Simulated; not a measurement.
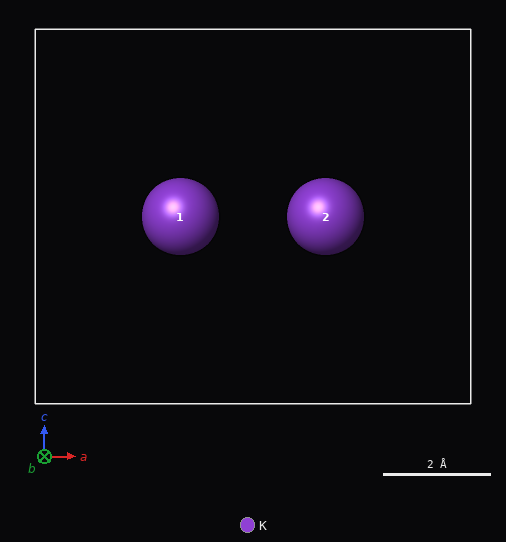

Fig. 1: The input geometry (ball-and-stick view of the cell of the calculation, with the vacuum cut short, along the b axis; atoms are numbered from 1 in the order of the input). An atom can appear more than once, as a periodic image.

# Run report: K, single-point calculation

K (slab, 2 atoms in the cell), computed with DFT, PBE, norm-conserving pseudopotentials, the program's default files, scalar-relativistic, no spin polarisation.

It belongs to a series of runs on one base structure; here: norm-conserving files. Figures and captions count atoms from 1; the log counts them from 0 in places.

Input file:
```yaml
crystal:
  lattice:
    - [8.137508418, 0.0, 0.0]
    - [0.0, 7.766317496, 0.0]
    - [0.0, 0.0, 20.0]
  atoms:
    - { symbol: K, position: [0.333333333, 0.75, 0.5] }
    - { symbol: K, position: [0.666666667, 0.25, 0.5] }
kpoints:
  mp_grid: { grid: [4, 5, 1] }
scf:
  occupations: { method: fermi_dirac, width: 0.05 }
hamiltonian:
  xc: pbe
  pseudopotentials: { kind: nc }
output:
  forces: true
  stress: true
  eigenvalues: true
efield:
  axis: 3
  amplitude: 0
  dipole_correction: true
```

Hardware: 1 thread of Intel Xeon (Sapphire Rapids), 192 GiB of memory available, shared host.

Run as:
```bash
dft run input.yaml --threads 1 --pin off --max-ram 3584MiB --backend cpu --events-out ev --progress --plain --runs-dir out
```

Output:
```
Engine: dft, x86_64-unknown-linux-gnu
Pseudopotentials: kind: nc
Pseudopotential: K, nc, valence charge 9, recommended cutoff 850 eV (normal), K.nc.paw
Functional definition: PBE
  parameter kappa = 0.804
  parameter beta = 0.06672455060314922
  exchange = pbe_x(kappa = kappa, mu = beta*pi^2/3)
  correlation = pbe_c(beta = beta)
Crystal: 2 atoms, lattice volume = 1263.969 Å³
Basis set: ecut = 850 eV, 71193 PW (Γ), exchange–correlation on 160×150×384 points (8 copies of the dense FFT grid, shifted against one another)
Bands: 13, of which v1, the nominal top of the filled ones, is band 9 counted from 1 (8 counted from 0)
Symmetry: 4 space group operations
k-points: 9 of 20
Non-local potential: K, projectors of the file, l = 0: 2, l = 1: 2, l = 2: 2
Initial density: superposition of atomic densities (neutral atoms: chi_scale 0, normalization atom)
Initial wavefunctions: pseudopotential atomic-orbital guess
Functional: x = pbe(κ = 0.804, μ = 0.2195149727645171), c = pbe(β = 0.06672455060314922)
iter 1 solved again at ethr=6.80e-4 eV; its pass at ethr=3.10e-3 eV (dr2=1.22e-1 eV) is discarded
SCF iter   1: F=—  HF=-1537.238154 eV  |F-HF|=—  |Δ(HF+E_count)|=         —  Δρ=1.31e-3  dr2=1.23e-1  ethr=6.80e-4  p=0.000 e·Å  D=7.56e-15 V/Å  ΔV_dip=-0.00 eV  dr2_dipole=8.85e-12  V_vac-E_F(+/−)=2.48/2.48 eV  ⟨swp⟩=1.0  Hψ=1390  notcnv=0
efield: sawtooth ramp at fractional position 0.9500 (placed from the atoms, in the widest stretch of the axis that holds none; the zero of the levels goes with the place), width 0.1000; the density the first Hamiltonian is built on has a dipole p = 0.000 e·Å; the dipole correction subtracts the counter field D = 7.56e-15 V/Å, which shifts the + side's vacuum level by -0.00 eV against the − side's; the planar-averaged density in the ramp window peaks in size at 7.0e-10 e/Å³
preconditioner: auto → LDOS  [insulator: Δε(μ)=0.218 eV  Ē_g=1.670 eV  σ=0.050 eV  W_gap=0.79  n_scr=56 (ndim 8)  ℏωp=1.5 eV  f_vac=0.670  D(μ)=0.93/eV (n_scr^D=2)  ε∞_Penn≈1.8  β→1.0]
SCF iter   2: F=—  HF=-1537.237523 eV  |F-HF|=—  |Δ(HF+E_count)|=   6.32e-4  Δρ=7.37e-4  dr2=1.72e-2  ethr=6.80e-4  p=-0.000 e·Å  D=-1.70e-6 V/Å  ΔV_dip=0.00 eV  dr2_dipole=3.38e-10  V_vac-E_F(+/−)=2.43/2.43 eV  ⟨swp⟩=3.7  Hψ=225  notcnv=0
SCF iter   3: F=—  HF=-1537.240726 eV  |F-HF|=—  |Δ(HF+E_count)|=   3.20e-3  Δρ=5.95e-4  dr2=5.58e-3  ethr=9.55e-5  p=0.000 e·Å  D=9.85e-7 V/Å  ΔV_dip=-0.00 eV  dr2_dipole=1.88e-10  V_vac-E_F(+/−)=2.40/2.40 eV  ⟨swp⟩=2.6  Hψ=221  notcnv=0
SCF iter   4: F=—  HF=-1537.239217 eV  |F-HF|=—  |Δ(HF+E_count)|=   1.51e-3  Δρ=7.66e-5  dr2=8.82e-5  ethr=3.10e-5  p=0.000 e·Å  D=5.22e-8 V/Å  ΔV_dip=-0.00 eV  dr2_dipole=3.51e-15  V_vac-E_F(+/−)=2.38/2.38 eV  ⟨swp⟩=3.0  Hψ=244  notcnv=0
SCF iter   5: F=—  HF=-1537.239186 eV  |F-HF|=—  |Δ(HF+E_count)|=   3.02e-5  Δρ=1.49e-5  dr2=9.76e-6  ethr=4.90e-7  p=-0.000 e·Å  D=-1.89e-8 V/Å  ΔV_dip=0.00 eV  dr2_dipole=1.53e-17  V_vac-E_F(+/−)=2.37/2.37 eV  ⟨swp⟩=2.0  Hψ=184  notcnv=0
SCF iter   6: F=—  HF=-1537.239193 eV  |F-HF|=—  |Δ(HF+E_count)|=   6.23e-6  Δρ=3.06e-6  dr2=4.15e-7  ethr=5.42e-8  p=0.000 e·Å  D=2.72e-8 V/Å  ΔV_dip=-0.00 eV  dr2_dipole=2.32e-13  V_vac-E_F(+/−)=2.37/2.37 eV  ⟨swp⟩=3.0  Hψ=213  notcnv=0
SCF iter   7: F=-1537.239193 eV  HF=-1537.239193 eV  |F-HF|=5.95e-9  |Δ(HF+E_count)|=   2.58e-7  Δρ=5.39e-7  dr2=1.04e-8  ethr=5.56e-10  p=-0.000 e·Å  D=-3.63e-8 V/Å  ΔV_dip=0.00 eV  dr2_dipole=3.58e-13  V_vac-E_F(+/−)=2.37/2.37 eV  ⟨swp⟩=13.0  Hψ=772  notcnv=0
SCF 1 converged in 7 iterations: F = -1537.239193 eV  dr2 = 1.04e-8
SCF converged after 7 iterations
Free energy (F): -1537.239193 eV
Harris-Foulkes:  -1537.239193 eV  (|F-HF|=5.95e-9)
Internal energy: -1537.227703 eV  (E = F + TS)
E sigma→0 (E₀):  -1537.233448 eV
Entropy (-TS):   -0.011490 eV (-5.745 meV/atom)
Fermi energy:    -1.797459 eV
Dipole field:    D = 0.000000 V/Å  (p = 0.000002 e·Å, saw-weighted, corrected)
Work function:   Φ+ = 2.3712 eV   Φ− = 2.3712 eV
Levels:          The Fermi level and band energies are counted from a zero that moves with the ramp; work functions are not
--- Per-component energies (eV) ---
  E_band       = -359.937870
  E_kinetic    = 544.294494
  E_local      = -3254.375762  (includes V_loc(G=0)·N_el)
  E_nonlocal   = 198.086444
  E_hartree    = 1226.203305
  E_xc         = -233.123922
  E_vxc        = -300.348062  (∫ρ·V_xc dr)
  E_efield     = 0.000000  (sawtooth field / dipole correction)
  E_vefield    = 0.000000  (∫n·V_field dr)
  E_ewald      = -18.312262
  E_smearing   = -0.011490  (= −TS)
  E_closure    = 0.000000  (closes the sum)
  Σ components = -1537.239193   (vs F -1537.239193, Δ=0.00e0)
--- Forces (eV/Å), atoms counted from 1 ---
  atom   1  K      0.06057142    -0.00000000     0.00000005
  atom   2  K     -0.06057142     0.00000000     0.00000005
  max |Σ_I F_I| component: 1.07e-7 eV/Å
--- Stress (GPa, compression-positive) ---
       -0.086712      -0.000000       0.000000
       -0.000000      -0.121795      -0.000000
        0.000000      -0.000000      -0.000013
  P = ⅓ Tr σ = -0.0695 GPa (-0.695 kbar)
--- Band table (eV; the first three rows and the last of 9) ---
  k-point 0: bands = ["-34.6099", "-34.6089", "-18.0988", "-18.0960", "-18.0813", "-18.0731", "-18.0721", "-18.0528", "-2.6451", "-0.8722", "-0.3197", "-0.1888", "-0.1750"]
  k-point 1: bands = ["-34.6098", "-34.6090", "-18.0985", "-18.0962", "-18.0813", "-18.0769", "-18.0673", "-18.0539", "-2.5357", "-0.9821", "-0.7853", "-0.2099", "-0.1163"]
  k-point 2: bands = ["-34.6096", "-34.6093", "-18.0978", "-18.0969", "-18.0809", "-18.0796", "-18.0618", "-18.0571", "-2.2118", "-1.6859", "-0.5271", "-0.1079", "0.0886"]
  k-point 8: bands = ["-34.6096", "-34.6093", "-18.0978", "-18.0969", "-18.0810", "-18.0798", "-18.0616", "-18.0570", "-1.8788", "-1.4676", "-1.1279", "-0.7603", "-0.2184"]
```

Results in brief:

- outcome: converged
- electrons treated: 18
- free energy: −1537.2392 eV
- Fermi energy: −1.797 eV
- largest force (length of the vector): 0.061 eV/Å
- wall time: 40 s
- peak memory: 1.5 GiB
